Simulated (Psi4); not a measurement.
Run report: CH₆SSi₂, energy and gradient calculation

- system: CH₆SSi₂, SMILES C1[SiH2][SiH2]S1
- method: B3LYP/cc-pVDZ, RKS (Psi4 1.11)

The geometry comes from this level: PBE0-D4/def2-TZVP.

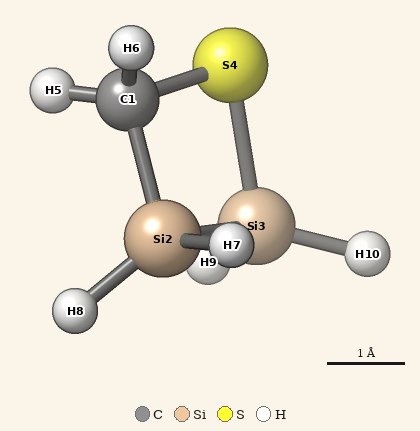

The structure (ball-and-stick view, seen at a tilt; atoms are numbered from 1 in the order of the input). Bond lengths as drawn: C–H 1.09 Å, C–S 1.84 Å, C–Si 1.90 Å, H–Si 1.49 Å, Si–Si 2.32 Å and S–Si 2.16 Å.

Key numbers

```csv
quantity,value
outcome,converged
total energy,−1018.947225 hartree
basis functions,98
largest force,1.000 eV/Å
HOMO,−6.49 eV
LUMO,−0.44 eV
dipole moment,1.42 D
hardware,"1 thread of Intel Xeon (Sapphire Rapids), 16 GiB of memory available, shared host"
wall time,14 s
peak memory,0.83 GiB
```

The input (ch6ssi2.py)
```python
import psi4

psi4.set_memory('1600 MB')
psi4.set_num_threads(1)
psi4.set_output_file('output.dat', False)

molecule = psi4.geometry("""
C     -0.576700     1.262100     0.093300
Si    -0.831300    -0.520100    -0.510300
Si     1.324300    -0.855300     0.279600
S      0.830500     1.008300     1.253900
H     -0.282700     1.951300    -0.699500
H     -1.419600     1.691400     0.636400
H     -1.839900    -1.212000     0.336100
H     -1.218800    -0.677200    -1.940600
H      2.458200    -0.749700    -0.680600
H      1.639000    -1.950200     1.234600
symmetry c1
""")

psi4.set_options({
    'basis': 'cc-pVDZ',
    'scf_type': 'df',
    'diis_max_vecs': 4,
})

e, wfn = psi4.gradient('b3lyp', molecule=molecule, return_wfn=True)
print('gradient / Eh bohr^-1')
print(e.np.round(6))
print(f'energy = {wfn.energy():.10f} Eh')
for k, v in sorted(psi4.core.scalar_variables().items()):
    print(f'{k:45s} {v:18.10f}')
```

Launch command:
```bash
python ch6ssi2.py
```

Output
```
Psi4 1.11 release

gradient() will perform analytic gradient computation.

   => Loading Basis Set <=

    Name: CC-PVDZ
    Role: ORBITAL
    Keyword: BASIS

         ---------------------------------------------------------
                                   SCF
                              RKS Reference
                        1 Threads,   1525 MiB Core
         ---------------------------------------------------------

  ==> Geometry <==

    Molecular point group: c1
    Full point group: C1

    Geometry (in Angstrom), charge = 0, multiplicity = 1:

       Center              X                  Y                   Z               Mass
    ------------   -----------------  -----------------  -----------------  -----------------
         C           -0.885798302840     1.187086756836    -0.224071679468    12.000000000000
         SI          -1.140398302840    -0.595113243164    -0.827671679468    27.976926534650
         SI           1.015201697160    -0.930313243164    -0.037771679468    27.976926534650
         S            0.521401697160     0.933286756836     0.936528320532    31.972071174400
         H           -0.591798302840     1.876286756836    -1.016871679468     1.007825032230
         H           -1.728698302840     1.616386756836     0.319028320532     1.007825032230
         H           -2.148998302840    -1.287013243164     0.018728320532     1.007825032230
         H           -1.527898302840    -0.752213243164    -2.257971679468     1.007825032230
         H            2.149101697160    -0.824713243164    -0.997971679468     1.007825032230
         H            1.329901697160    -2.025213243164     0.917228320532     1.007825032230

  Running in c1 symmetry.

  Rotational constants: A =      0.14851  B =      0.11672  C =      0.07067 [cm^-1]
  Rotational constants: A =   4452.21294  B =   3499.31833  C =   2118.57967 [MHz]
  Nuclear repulsion =  275.321436739365993

  Charge       = 0
  Multiplicity = 1
  Electrons    = 56
  Nalpha       = 28
  Nbeta        = 28

  ==> Algorithm <==

  SCF Algorithm Type is DF.
  DIIS enabled.
  MOM disabled.
  Fractional occupation disabled.
  Guess Type is SAD.
  Energy threshold   = 1.00e-08
  Density threshold  = 1.00e-08
  Integral threshold = 1.00e-12

  ==> Primary Basis <==

  Basis Set: CC-PVDZ
    Blend: CC-PVDZ
    Number of shells: 48
    Number of basis functions: 98
    Number of Cartesian functions: 102
    Spherical Harmonics?: true
    Max angular momentum: 2

  ==> DFT Potential <==

   => LibXC <=

    Version 7.1.2

   => Composite Functional: B3LYP <=

    B3LYP Hyb-GGA Exchange-Correlation Functional

    Deriv               =              1
    GGA                 =           TRUE
    Meta                =          FALSE

    Exchange Hybrid     =           TRUE
    MP2 Hybrid          =          FALSE

   => Exchange Functionals <=

    0.0800   Slater exchange
    0.7200         Becke 88

   => Exact (HF) Exchange <=

    0.2000               HF

   => Correlation Functionals <=

    0.1900   Vosko, Wilk & Nusair (VWN5_RPA)
    0.8100   Lee, Yang & Parr

   => LibXC Density Thresholds  <==

    XC_HYB_GGA_XC_B3LYP:  1.00E-15

   => Molecular Quadrature <=

    Radial Scheme          =       TREUTLER
    Pruning Scheme         =           NONE
    Nuclear Scheme         =       TREUTLER

    Blocking Scheme        =         OCTREE
    BS radius alpha        =              1
    Pruning alpha          =              1
    Radial Points          =             75
    Spherical Points       =            302
    Total Points           =         213529
    Total Blocks           =           1626
    Max Points             =            256
    Max Functions          =             98
    Weights Tolerance      =       1.00E-15

   => Loading Basis Set <=

    Name: (CC-PVDZ AUX)
    Role: JKFIT
    Keyword: DF_BASIS_SCF

  ==> Integral Setup <==

  DFHelper Memory: AOs need 0.043 GiB; user supplied 0.584 GiB.
  SCF_SUBTYPE=INCORE selected. In-core MEM_DF algorithm will be used.
  Using in-core AOs.

  ==> MemDFJK: Density-Fitted J/K Matrices <==

    J tasked:                   Yes
    K tasked:                   Yes
    wK tasked:                   No
    Memory [MiB]:               597
    Algorithm:                 Core
    Schwarz Cutoff:           1E-12
    Mask sparsity (%):       0.0208
    Fitting Condition:        1E-10

   => Auxiliary Basis Set <=

  Basis Set: (CC-PVDZ AUX)
    Blend: CC-PVDZ-JKFIT
    Number of shells: 186
    Number of basis functions: 544
    Number of Cartesian functions: 621
    Spherical Harmonics?: true
    Max angular momentum: 3

  Cached 100.0% of DFT collocation blocks in 0.534 [GiB].

  Minimum eigenvalue in the overlap matrix is 5.3364367867E-03.
  Reciprocal condition number of the overlap matrix is 1.0302800470E-03.
    Using symmetric orthogonalization.

  ==> Pre-Iterations <==

  SCF Guess: Superposition of Atomic Densities via on-the-fly atomic UHF (no occupation information).

   -------------------------
    Irrep   Nso     Nmo
   -------------------------
     A         98      98
   -------------------------
    Total      98      98
   -------------------------

  ==> Iterations <==

                           Total Energy        Delta E     RMS |[F,P]|

   @DF-RKS iter SAD: -1018.69914126829997   -1.01870e+03   0.00000e+00
   @DF-RKS iter   1: -1018.74381703796882   -4.46758e-02   6.01951e-03 DIIS/ADIIS
   @DF-RKS iter   2: -1018.55532561101870    1.88491e-01   8.04961e-03 DIIS/ADIIS
   @DF-RKS iter   3: -1018.94232009980431   -3.86994e-01   8.66712e-04 DIIS/ADIIS
   @DF-RKS iter   4: -1018.94665567620541   -4.33558e-03   2.84589e-04 DIIS/ADIIS
   @DF-RKS iter   5: -1018.94717074462278   -5.15068e-04   8.84940e-05 DIIS
   @DF-RKS iter   6: -1018.94722432526930   -5.35806e-05   8.99077e-06 DIIS
   @DF-RKS iter   7: -1018.94722478951792   -4.64249e-07   2.70725e-06 DIIS
   @DF-RKS iter   8: -1018.94722482022598   -3.07081e-08   1.65331e-06 DIIS
   @DF-RKS iter   9: -1018.94722483285307   -1.26271e-08   7.72886e-07 DIIS
   @DF-RKS iter  10: -1018.94722483605369   -3.20063e-09   2.19730e-07 DIIS
   @DF-RKS iter  11: -1018.94722483634666   -2.92971e-10   6.95407e-08 DIIS
   @DF-RKS iter  12: -1018.94722483638066   -3.39924e-11   1.49441e-08 DIIS
   @DF-RKS iter  13: -1018.94722483638316   -2.50111e-12   5.92500e-09 DIIS
  Energy and wave function converged.

  ==> Post-Iterations <==

   Electrons on quadrature grid:
      Ntotal   =   55.9999862264 ; deviation = -1.377e-05

    Orbital Energies [Eh]
    ---------------------

    Doubly Occupied:

       1A    -88.865012     2A    -66.151401     3A    -66.143727
       4A    -10.210649     5A     -7.929095     6A     -5.892668
       7A     -5.889106     8A     -5.883988     9A     -5.299130
      10A     -5.292101    11A     -3.658916    12A     -3.656545
      13A     -3.656322    14A     -3.650449    15A     -3.650240
      16A     -3.649937    17A     -0.782426    18A     -0.634861
      19A     -0.556841    20A     -0.488591    21A     -0.441520
      22A     -0.404223    23A     -0.366063    24A     -0.358691
      25A     -0.344492    26A     -0.299683    27A     -0.273354
      28A     -0.238339

    Virtual:

      29A     -0.016017    30A     -0.009874    31A      0.011589
      32A      0.045712    33A      0.062448    34A      0.081857
      35A      0.092493    36A      0.105562    37A      0.114708
      38A      0.132874    39A      0.201937    40A      0.234085
      41A      0.257927    42A      0.262578    43A      0.287018
      44A      0.292196    45A      0.314538    46A      0.344553
      47A      0.380952    48A      0.402498    49A      0.416272
      50A      0.430314    51A      0.440144    52A      0.466386
      53A      0.476643    54A      0.482232    55A      0.499899
      56A      0.512321    57A      0.522976    58A      0.566052
      59A      0.593267    60A      0.621642    61A      0.638055
      62A      0.654924    63A      0.674512    64A      0.721363
      65A      0.727880    66A      0.745080    67A      0.784376
      68A      0.825297    69A      0.860107    70A      0.883193
      71A      0.907838    72A      0.933775    73A      1.001424
      74A      1.078391    75A      1.122350    76A      1.202174
      77A      1.307402    78A      1.387599    79A      1.438505
      80A      1.443344    81A      1.461016    82A      1.486311
      83A      1.508390    84A      1.568703    85A      1.608643
      86A      1.626238    87A      1.678561    88A      1.703593
      89A      1.729718    90A      1.833372    91A      1.863168
      92A      1.881560    93A      1.913289    94A      1.969386
      95A      2.018959    96A      2.129358    97A      2.421653
      98A      2.457751

    Final Occupation by Irrep:
              A
    DOCC [    28 ]
    NA   [    28 ]
    NB   [    28 ]

  @DF-RKS Final Energy: -1018.94722483638316

   => Energetics <=

    Nuclear Repulsion Energy =            275.3214367393659927
    One-Electron Energy =               -1955.9641247840982032
    Two-Electron Energy =                 722.3754131212216407
    DFT Exchange-Correlation Energy =     -60.6799499128725159
    Empirical Dispersion Energy =           0.0000000000000000
    VV10 Nonlocal Energy =                  0.0000000000000000
    Total Energy =                      -1018.9472248363831568

Computation Completed

Properties will be evaluated at   0.000000,   0.000000,   0.000000 [a0]

Properties computed using the SCF density matrix

 Multipole Moments:

 ------------------------------------------------------------------------------------
     Multipole            Electronic (a.u.)      Nuclear  (a.u.)        Total (a.u.)
 ------------------------------------------------------------------------------------

 L = 1.  Multiply by 2.5417464519 to convert [e a0] to [Debye]
 Dipole X            :          2.0421471           -2.3498838           -0.3077367
 Dipole Y            :          1.1584469           -1.3177847           -0.1593377
 Dipole Z            :          2.3830060           -2.8232774           -0.4402714
 Magnitude           :                                                    0.5602939

 ------------------------------------------------------------------------------------

	total time  =          9 seconds =       0.15 minutes

         ------------------------------------------------------------
                                   SCF GRAD
         ------------------------------------------------------------

  ==> Geometry <==

    Molecular point group: c1
    Full point group: C1

    Geometry (in Angstrom), charge = 0, multiplicity = 1:

       Center              X                  Y                   Z               Mass
    ------------   -----------------  -----------------  -----------------  -----------------
         C           -0.885798302840     1.187086756836    -0.224071679468    12.000000000000
         SI          -1.140398302840    -0.595113243164    -0.827671679468    27.976926534650
         SI           1.015201697160    -0.930313243164    -0.037771679468    27.976926534650
         S            0.521401697160     0.933286756836     0.936528320532    31.972071174400
         H           -0.591798302840     1.876286756836    -1.016871679468     1.007825032230
         H           -1.728698302840     1.616386756836     0.319028320532     1.007825032230
         H           -2.148998302840    -1.287013243164     0.018728320532     1.007825032230
         H           -1.527898302840    -0.752213243164    -2.257971679468     1.007825032230
         H            2.149101697160    -0.824713243164    -0.997971679468     1.007825032230
         H            1.329901697160    -2.025213243164     0.917228320532     1.007825032230

  Nuclear repulsion =  275.321436739366050

  ==> Basis Set <==

  Basis Set: CC-PVDZ
    Blend: CC-PVDZ
    Number of shells: 48
    Number of basis functions: 98
    Number of Cartesian functions: 102
    Spherical Harmonics?: true
    Max angular momentum: 2

  ==> DFJKGrad: Density-Fitted SCF Gradients <==

    Gradient:                    1
    J tasked:                  Yes
    K tasked:                  Yes
    wK tasked:                  No
    Integrals threads:           1
    Memory [MiB]:             1144
    Schwarz Cutoff:          1E-12
    Fitting Condition:       1E-10

   => Auxiliary Basis Set <=

  Basis Set: (CC-PVDZ AUX)
    Blend: CC-PVDZ-JKFIT
    Number of shells: 186
    Number of basis functions: 544
    Number of Cartesian functions: 621
    Spherical Harmonics?: true
    Max angular momentum: 3

  ==> DFT Potential <==

   => LibXC <=

    Version 7.1.2

   => Composite Functional: B3LYP <=

    B3LYP Hyb-GGA Exchange-Correlation Functional

    Deriv               =              1
    GGA                 =           TRUE
    Meta                =          FALSE

    Exchange Hybrid     =           TRUE
    MP2 Hybrid          =          FALSE

   => Exchange Functionals <=

    0.0800   Slater exchange
    0.7200         Becke 88

   => Exact (HF) Exchange <=

    0.2000               HF

   => Correlation Functionals <=

    0.1900   Vosko, Wilk & Nusair (VWN5_RPA)
    0.8100   Lee, Yang & Parr

   => LibXC Density Thresholds  <==

    XC_HYB_GGA_XC_B3LYP:  1.00E-15

   => Molecular Quadrature <=

    Radial Scheme          =       TREUTLER
    Pruning Scheme         =           NONE
    Nuclear Scheme         =       TREUTLER

    Blocking Scheme        =         OCTREE
    BS radius alpha        =              1
    Pruning alpha          =              1
    Radial Points          =             75
    Spherical Points       =            302
    Total Points           =         213529
    Total Blocks           =           1626
    Max Points             =            256
    Max Functions          =             98
    Weights Tolerance      =       1.00E-15

  -Total Gradient:
     Atom            X                  Y                   Z
    ------   -----------------  -----------------  -----------------
       1        0.003789653496    -0.001215248711     0.002418047136
       2        0.004290032474     0.005611616791     0.004733378132
       3       -0.004118228995     0.008538911792     0.003405361375
       4       -0.007846944345    -0.010601526807    -0.014288805083
       5       -0.001267512712    -0.004333548936     0.004896709525
       6        0.005276981713    -0.002937883674    -0.002935411004
       7        0.002394893602     0.001723605661    -0.001856766341
       8        0.000931988189     0.000505363054     0.003508212086
       9       -0.002779916158    -0.000064357415     0.002441510765
      10       -0.000701966031     0.002767481988    -0.002313997529

	total time  =          3 seconds =       0.05 minutes
```

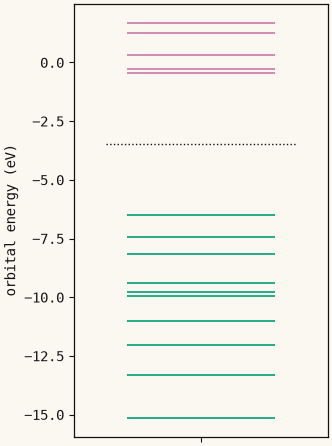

Orbital energies near the frontier; the dotted line parts filled from empty levels, and levels within 0.02 eV of each other stand side by side. Highest filled −6.49 eV, lowest empty −0.44 eV, 6.05 eV apart.
